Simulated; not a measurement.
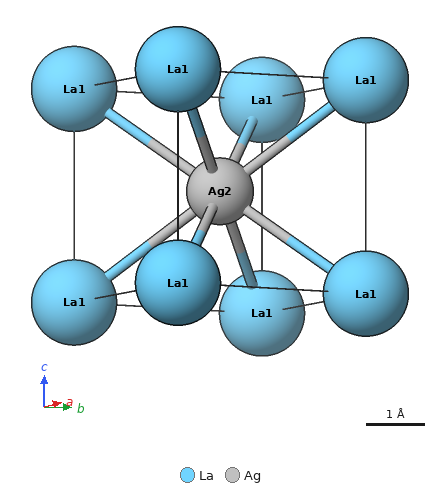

The starting structure (ball-and-stick view of the cell of the calculation, seen at an oblique angle; atoms are numbered from 1 in the order of the input). An atom can appear more than once, as a periodic image.

**LaAg: geometry relaxation (part 1 of 2)**

LaAg (Pm-3m, 2 atoms in the cell), computed with DFT, r2SCAN, PAW with the program's default frozen-core files, scalar-relativistic, no spin polarisation.

The structure was built on a prototype by a generator; it need not be a known phase. It belongs to a series of runs on one base structure; here: bulk cell relaxed. Figures and captions count atoms from 1; the log counts them from 0 in places.

Output
```
Engine: dft, x86_64-unknown-linux-gnu
Pseudopotentials: kind: paw
Pseudopotential: La, paw, valence charge 11, recommended cutoff 500 eV (meta_gga), La.paw
Pseudopotential: Ag, paw, valence charge 19, recommended cutoff 500 eV (meta_gga), Ag.paw
Functional definition: r2SCAN
  parameter k0 = 0.174
  parameter k1 = 0.065
  parameter a1 = 4.9479
  exchange = r2scan_x(k0 = k0, k1 = k1, a1 = a1)
  correlation = r2scan_c
Crystal: 2 atoms, lattice volume = 53.157 Å³
Basis set: ecut = 500 eV, 1357 PW (Γ), exchange–correlation on 120×120×120 points (64 copies of the dense FFT grid, shifted against one another)
Bands: 19, of which v1, the nominal top of the filled ones, is band 15 counted from 1 (14 counted from 0)
Symmetry: 48 space group operations
Space group: Pm-3m (ITA 221), of the structure as read, at distance tolerance 3.8e-5 Å
k-points: 84 of 1728
Non-local potential: La, projectors of the file, l = 0: 3, l = 1: 2, l = 2: 2, l = 3: 3
Non-local potential: Ag, projectors of the file, l = 0: 3, l = 1: 2, l = 2: 2, l = 3: 1
PAW form: soft (Blöchl's): semilocal exchange-correlation on the pseudo side does not see the compensation charge
PAW frozen core: La, regenerated for the run's functional (the file was generated under x = pbe(κ = 0.804, μ = 0.2195149727645171), c = pbe(β = 0.06672455060314922))
PAW frozen core: Ag, regenerated for the run's functional (the file was generated under x = pbe(κ = 0.804, μ = 0.2195149727645171), c = pbe(β = 0.06672455060314922))
PAW one-centre angular grid: La, 974 points (default); XC on 160 Gauss nodes
PAW one-centre angular grid: Ag, 590 points (default); XC on 160 Gauss nodes
Initial density: superposition of atomic densities (neutral atoms: chi_scale 0, normalization atom), corrected by the library's trained network
Initial wavefunctions: pseudopotential atomic-orbital guess
Functional: x = r2scan, c = r2scan; τ floored in thin density (d = 2e-4 eV/Å³)
SCF iter   1: F=—  HF=-13869.100528 eV  |F-HF|=—  |Δ(HF+E_count)|=         —  Δρ=9.78e-3  dr2=1.10e-1  dr2_τ=5.23e-3  ethr=1.77e-3  ⟨swp⟩=3.8  Hψ=5995  notcnv=0
preconditioner: auto → Kerker (q_TF=auto, 2.480 Å⁻¹)  [metal: Δε(μ)=0.015 eV  Ē_g=9.852 eV  σ=0.080 eV  W_gap=0.05  n_scr=18 (ndim 8)  ℏωp=22.8 eV  f_vac=0.000  D(μ)=1.52/eV (n_scr^D=6)]
SCF iter   2: F=—  HF=-13869.145444 eV  |F-HF|=—  |Δ(HF+E_count)|=   4.49e-2  Δρ=5.29e-3  dr2=3.29e-2  dr2_τ=7.40e-4  ethr=3.67e-4  ⟨swp⟩=3.6  Hψ=3543  notcnv=0
SCF iter   3: F=—  HF=-13869.138874 eV  |F-HF|=—  |Δ(HF+E_count)|=   6.57e-3  Δρ=1.74e-3  dr2=4.27e-3  dr2_τ=1.77e-4  ethr=1.10e-4  ⟨swp⟩=3.6  Hψ=2877  notcnv=0
SCF iter   4: F=—  HF=-13869.138728 eV  |F-HF|=—  |Δ(HF+E_count)|=   1.46e-4  Δρ=8.33e-4  dr2=3.84e-4  dr2_τ=1.42e-5  ethr=1.42e-5  ⟨swp⟩=2.0  Hψ=2522  notcnv=0
SCF iter   5: F=—  HF=-13869.138766 eV  |F-HF|=—  |Δ(HF+E_count)|=   3.85e-5  Δρ=2.37e-4  dr2=4.25e-5  dr2_τ=1.96e-6  ethr=1.28e-6  ⟨swp⟩=2.7  Hψ=2901  notcnv=0
SCF iter   6: F=—  HF=-13869.138776 eV  |F-HF|=—  |Δ(HF+E_count)|=   1.01e-5  Δρ=3.82e-5  dr2=1.56e-6  dr2_τ=6.76e-8  ethr=1.42e-7  ⟨swp⟩=2.0  Hψ=2453  notcnv=0
SCF iter   7: F=-13869.138776 eV  HF=-13869.138776 eV  |F-HF|=5.30e-8  |Δ(HF+E_count)|=   1.07e-7  Δρ=1.32e-5  dr2=9.98e-8  dr2_τ=2.92e-9  ethr=3.33e-10  ⟨swp⟩=7.1  Hψ=11636  notcnv=0
SCF 1 converged in 7 iterations: F = -13869.138776 eV  dr2 = 9.98e-8
  greatest PAW one-centre occupation: 1.000 electrons in one spin orbital (limit 2), on the Ag atom at site 1 (counted from 0), in its partial waves of l = 0
relax step   1: F+E_penalty+E_count = -13869.13877632 eV  Δ(F+E_penalty+E_count) = +0.000e0 eV  max|allowed force component| = 5.241e-28 eV/Å  Δτ_max = 0.0000 Å  P = +2.686 GPa  Ω = 53.157 Å³  (7 SCF iters, dr2 threshold 1.00e-7 eV, accepted)
Crystal: 2 atoms, lattice volume = 56.560 Å³
Basis set: ecut = 500 eV, 1365 PW (Γ), exchange–correlation on 120×120×120 points (64 copies of the dense FFT grid, shifted against one another)
Initial density: handed on by an earlier stage of this run
Initial wavefunctions: those handed on with the density
iter 1 solved again at ethr=2.96e-4 eV; its pass at ethr=3.10e-3 eV (dr2=8.87e-2 eV) is discarded
SCF iter   1: F=—  HF=-13868.988750 eV  |F-HF|=—  |Δ(HF+E_count)|=         —  Δρ=1.07e-2  dr2=9.00e-2  dr2_τ=9.38e-2  ethr=2.96e-4  ⟨swp⟩=1.0  Hψ=11691  notcnv=0
preconditioner: auto → Kerker (q_TF=auto, 2.455 Å⁻¹)  [metal: Δε(μ)=0.007 eV  Ē_g=9.514 eV  σ=0.080 eV  W_gap=0.02  n_scr=18 (ndim 8)  ℏωp=22.1 eV  f_vac=0.000  D(μ)=1.69/eV (n_scr^D=18)]
SCF iter   2: F=—  HF=-13869.155577 eV  |F-HF|=—  |Δ(HF+E_count)|=   1.67e-1  Δρ=3.83e-3  dr2=6.93e-3  dr2_τ=1.09e-3  ethr=2.96e-4  ⟨swp⟩=2.0  Hψ=3082  notcnv=0
SCF iter   3: F=—  HF=-13869.154747 eV  |F-HF|=—  |Δ(HF+E_count)|=   8.30e-4  Δρ=2.10e-3  dr2=3.28e-3  dr2_τ=1.41e-4  ethr=2.31e-5  ⟨swp⟩=1.0  Hψ=2268  notcnv=0
SCF iter   4: F=—  HF=-13869.154302 eV  |F-HF|=—  |Δ(HF+E_count)|=   4.45e-4  Δρ=4.05e-4  dr2=1.66e-4  dr2_τ=4.37e-6  ethr=1.09e-5  ⟨swp⟩=2.4  Hψ=2488  notcnv=0
SCF iter   5: F=—  HF=-13869.154304 eV  |F-HF|=—  |Δ(HF+E_count)|=   2.25e-6  Δρ=8.16e-5  dr2=6.17e-6  dr2_τ=1.28e-7  ethr=5.52e-7  ⟨swp⟩=2.2  Hψ=2842  notcnv=0
SCF iter   6: F=-13869.154307 eV  HF=-13869.154307 eV  |F-HF|=1.45e-7  |Δ(HF+E_count)|=   2.74e-6  Δρ=1.41e-5  dr2=1.05e-7  dr2_τ=8.82e-9  ethr=6.67e-10  ⟨swp⟩=7.7  Hψ=12464  notcnv=0
SCF 2 converged in 6 iterations: F = -13869.154307 eV  dr2 = 1.05e-7
relax step   2: F+E_penalty+E_count = -13869.15430682 eV  Δ(F+E_penalty+E_count) = -1.553e-2 eV  max|allowed force component| = 2.988e-29 eV/Å  Δτ_max = 0.0000 Å  P = -0.938 GPa  Ω = 56.560 Å³  energy of the carried Pulay correction = -9.924e-4 eV  (6 SCF iters, dr2 threshold 2.00e-7 eV, accepted)
Crystal: 2 atoms, lattice volume = 55.638 Å³
iter 1 solved again at ethr=1.98e-5 eV; its pass at ethr=3.10e-3 eV (dr2=5.94e-3 eV) is discarded
SCF iter   1: F=—  HF=-13869.145507 eV  |F-HF|=—  |Δ(HF+E_count)|=         —  Δρ=2.69e-3  dr2=5.91e-3  dr2_τ=6.30e-3  ethr=1.98e-5  ⟨swp⟩=1.0  Hψ=11260  notcnv=0
preconditioner: auto → Kerker (q_TF=auto, 2.461 Å⁻¹)  [metal: Δε(μ)=0.012 eV  Ē_g=9.419 eV  σ=0.080 eV  W_gap=0.04  n_scr=18 (ndim 8)  ℏωp=22.3 eV  f_vac=0.000  D(μ)=1.61/eV (n_scr^D=6)]
SCF iter   2: F=—  HF=-13869.157555 eV  |F-HF|=—  |Δ(HF+E_count)|=   1.20e-2  Δρ=9.00e-4  dr2=3.81e-4  dr2_τ=6.39e-5  ethr=1.97e-5  ⟨swp⟩=2.1  Hψ=2739  notcnv=0
SCF iter   3: F=—  HF=-13869.157537 eV  |F-HF|=—  |Δ(HF+E_count)|=   1.86e-5  Δρ=4.95e-4  dr2=1.68e-4  dr2_τ=8.20e-6  ethr=1.27e-6  ⟨swp⟩=1.5  Hψ=2203  notcnv=0
SCF iter   4: F=—  HF=-13869.157499 eV  |F-HF|=—  |Δ(HF+E_count)|=   3.79e-5  Δρ=1.26e-4  dr2=1.24e-5  dr2_τ=2.75e-7  ethr=5.59e-7  ⟨swp⟩=2.5  Hψ=2547  notcnv=0
SCF iter   5: F=—  HF=-13869.157498 eV  |F-HF|=—  |Δ(HF+E_count)|=   6.02e-7  Δρ=2.10e-5  dr2=4.43e-7  dr2_τ=7.87e-9  ethr=4.13e-8  ⟨swp⟩=2.3  Hψ=2825  notcnv=0
SCF iter   6: F=-13869.157498 eV  HF=-13869.157498 eV  |F-HF|=2.88e-9  |Δ(HF+E_count)|=   1.48e-7  Δρ=2.60e-6  dr2=2.24e-9  dr2_τ=4.95e-10  ethr=6.67e-10  ⟨swp⟩=8.2  Hψ=11068  notcnv=0
SCF 3 converged in 6 iterations: F = -13869.157498 eV  dr2 = 2.24e-9
relax step   3: F+E_penalty+E_count = -13869.15749832 eV  Δ(F+E_penalty+E_count) = -3.191e-3 eV  max|allowed force component| = 6.212e-30 eV/Å  Δτ_max = 0.0000 Å  P = -0.068 GPa  Ω = 55.638 Å³  energy of the carried Pulay correction = -7.297e-4 eV  (6 SCF iters, dr2 threshold 2.00e-7 eV, accepted)
Crystal: 2 atoms, lattice volume = 55.572 Å³
iter 1 solved again at ethr=9.53e-8 eV; its pass at ethr=3.10e-3 eV (dr2=2.86e-5 eV) is discarded
SCF iter   1: F=—  HF=-13869.157473 eV  |F-HF|=—  |Δ(HF+E_count)|=         —  Δρ=1.98e-4  dr2=3.19e-5  dr2_τ=3.36e-5  ethr=9.53e-8  ⟨swp⟩=2.9  Hψ=11054  notcnv=0
preconditioner: auto → Kerker (q_TF=auto, 2.462 Å⁻¹)  [metal: Δε(μ)=0.012 eV  Ē_g=9.450 eV  σ=0.080 eV  W_gap=0.04  n_scr=18 (ndim 8)  ℏωp=22.3 eV  f_vac=0.000  D(μ)=1.62/eV (n_scr^D=6)]
SCF iter   2: F=—  HF=-13869.157544 eV  |F-HF|=—  |Δ(HF+E_count)|=   7.10e-5  Δρ=6.81e-5  dr2=2.21e-6  dr2_τ=3.62e-7  ethr=9.53e-8  ⟨swp⟩=2.0  Hψ=2756  notcnv=0
SCF iter   3: F=—  HF=-13869.157532 eV  |F-HF|=—  |Δ(HF+E_count)|=   1.17e-5  Δρ=3.75e-5  dr2=9.95e-7  dr2_τ=4.51e-8  ethr=7.36e-9  ⟨swp⟩=1.2  Hψ=1822  notcnv=0
SCF iter   4: F=—  HF=-13869.157532 eV  |F-HF|=—  |Δ(HF+E_count)|=   7.31e-8  Δρ=1.67e-5  dr2=2.04e-7  dr2_τ=4.97e-9  ethr=3.32e-9  ⟨swp⟩=1.9  Hψ=1887  notcnv=0
SCF iter   5: F=—  HF=-13869.157532 eV  |F-HF|=—  |Δ(HF+E_count)|=   3.03e-8  Δρ=3.29e-6  dr2=1.18e-8  dr2_τ=1.65e-10  ethr=6.80e-10  ⟨swp⟩=2.6  Hψ=2758  notcnv=0
SCF iter   6: F=-13869.157532 eV  HF=-13869.157532 eV  |F-HF|=3.46e-11  |Δ(HF+E_count)|=  8.88e-10  Δρ=4.49e-7  dr2=1.89e-10  dr2_τ=4.75e-12  ethr=3.82e-11  ⟨swp⟩=7.1  Hψ=9703  notcnv=0
SCF 4 converged in 6 iterations: F = -13869.157532 eV  dr2 = 1.89e-10
relax step   4: F+E_penalty+E_count = -13869.15753188 eV  Δ(F+E_penalty+E_count) = -3.356e-5 eV  max|allowed force component| = 6.426e-30 eV/Å  Δτ_max = 0.0000 Å  P = -0.002 GPa  Ω = 55.572 Å³  energy of the carried Pulay correction = -7.106e-4 eV  (6 SCF iters, dr2 threshold 1.15e-8 eV, accepted)
Initial wavefunctions: pseudopotential atomic-orbital guess (no wavefunctions were taken with the density)
iter 1 solved again at ethr=8.54e-9 eV; its pass at ethr=3.10e-3 eV (dr2=2.56e-6 eV) is discarded
SCF iter   1: F=—  HF=-13869.158116 eV  |F-HF|=—  |Δ(HF+E_count)|=         —  Δρ=1.71e-4  dr2=9.07e-7  dr2_τ=5.07e-6  ethr=8.54e-9  ⟨swp⟩=4.4  Hψ=12029  notcnv=0
preconditioner: auto → Kerker (q_TF=auto, 2.462 Å⁻¹)  [metal: Δε(μ)=0.012 eV  Ē_g=9.452 eV  σ=0.080 eV  W_gap=0.04  n_scr=18 (ndim 8)  ℏωp=22.3 eV  f_vac=0.000  D(μ)=1.62/eV (n_scr^D=6)]
SCF iter   2: F=—  HF=-13869.158235 eV  |F-HF|=—  |Δ(HF+E_count)|=   1.19e-4  Δρ=8.76e-5  dr2=2.33e-7  dr2_τ=1.08e-6  ethr=3.02e-9  ⟨swp⟩=2.0  Hψ=2535  notcnv=0
SCF iter   3: F=—  HF=-13869.158282 eV  |F-HF|=—  |Δ(HF+E_count)|=   4.66e-5  Δρ=5.38e-6  dr2=7.70e-9  dr2_τ=2.66e-9  ethr=7.76e-10  ⟨swp⟩=2.0  Hψ=2594  notcnv=0
SCF iter   4: F=—  HF=-13869.158282 eV  |F-HF|=—  |Δ(HF+E_count)|=   2.80e-8  Δρ=1.77e-6  dr2=7.13e-10  dr2_τ=2.37e-10  ethr=2.57e-11  ⟨swp⟩=2.1  Hψ=2732  notcnv=0
SCF iter   5: F=—  HF=-13869.158282 eV  |F-HF|=—  |Δ(HF+E_count)|=   6.73e-9  Δρ=4.35e-7  dr2=1.15e-10  dr2_τ=1.91e-11  ethr=2.38e-12  ⟨swp⟩=2.0  Hψ=2804  notcnv=0
SCF iter   6: F=—  HF=-13869.158282 eV  |F-HF|=—  |Δ(HF+E_count)|=  4.47e-10  Δρ=2.26e-7  dr2=3.74e-11  dr2_τ=6.66e-13  ethr=1.00e-12  ⟨swp⟩=6.1  Hψ=8240  notcnv=0
SCF iter   7: F=-13869.158282 eV  HF=-13869.158282 eV  |F-HF|=0.00e0  |Δ(HF+E_count)|=  4.73e-11  Δρ=6.02e-8  dr2=1.45e-12  dr2_τ=1.50e-13  ethr=1.00e-12  ⟨swp⟩=6.0  Hψ=7235  notcnv=0
SCF 5 converged in 7 iterations: F = -13869.158282 eV  dr2 = 1.45e-12
relax step   5: F+E_penalty+E_count = -13869.15828185 eV  Δ(F+E_penalty+E_count) = -7.500e-4 eV  max|allowed force component| = 1.375e-29 eV/Å  Δτ_max = 0.0000 Å  P = +0.003 GPa  Ω = 55.572 Å³  stress off target by 2.79e-3 GPa  SCF on the basis re-selected at this cell (its energy is not comparable with the rows above)  (7 SCF iters)
```

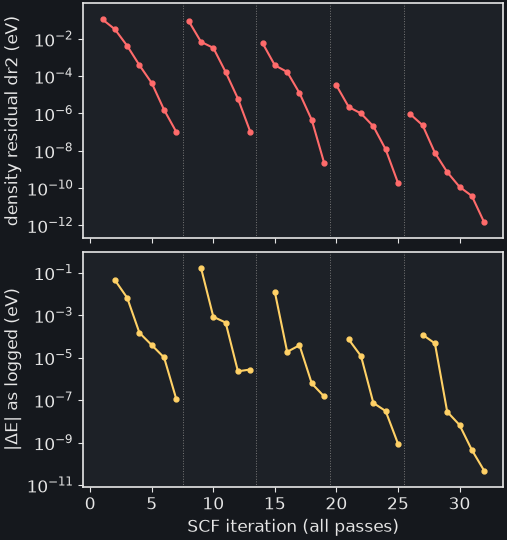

Convergence of the self-consistent field: density residual dr2 and size of the energy change against the SCF iteration. The dotted lines part the SCF passes of the relaxation: geometry steps, rejected trials and re-solves on a re-selected basis. The 5 passes take 6 to 7 iterations each, 32 in all.

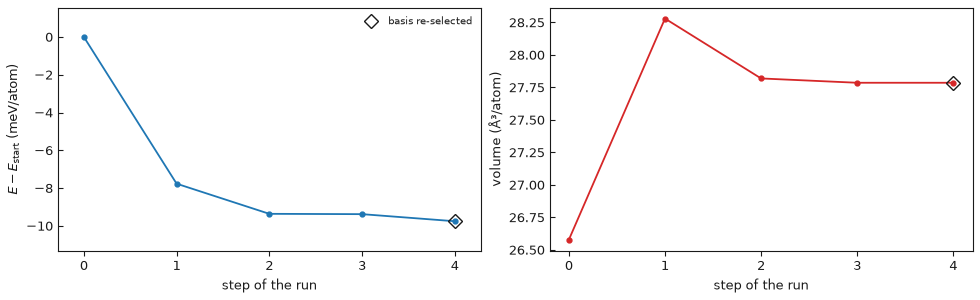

Progress of the relaxation, step by step (the first geometry is step 0 here and step 1 in the log).

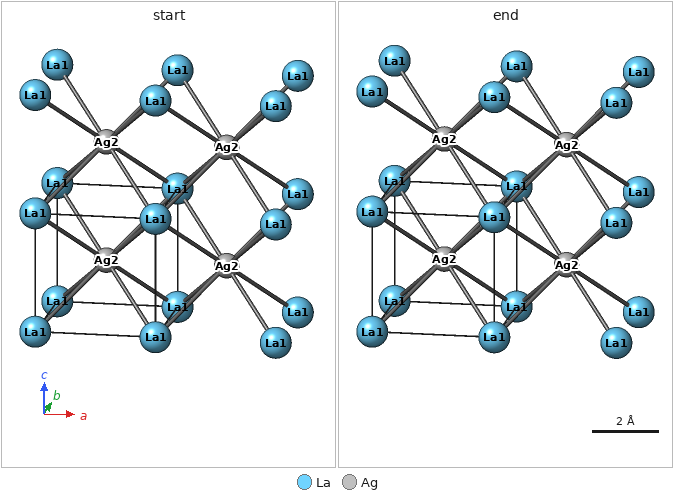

Before (left) and after (right) the relaxation, at one scale (ball-and-stick view of the cell of the calculation, repeated 2 × 1 × 2, seen slightly off an axis). After 3 geometry steps the energy has fallen by 9.4 meV per atom. All forces vanish by symmetry, so only the cell relaxes. Pressure: 2.69 GPa at the start and 0.00 GPa at the end. No atom moves by more than 0.005 Å relative to the cell. The volume changes by +4.5 %, with a = b = c 3.760 → 3.816 Å (+1.5 %). Distances before and after: La1–Ag2 3.256 → 3.305 Å. The space group stays Pm-3m (No. 221). A last SCF at the same geometry on a re-selected plane-wave basis shifts the energy by −0.4 meV per atom. (Atoms are counted from 1 in the order of the input.)

The run behind this (2 atoms in its input) took 20 s (wall time) on one thread of AMD EPYC 9R45 (Zen 5), with a peak memory of 0.61 GiB. Command: `dft run input.yaml --threads 1 --pin off --max-ram 3584MiB --backend cpu --events-out ev --progress --plain --runs-dir out`. The host was shared with other jobs. The program was a development build.
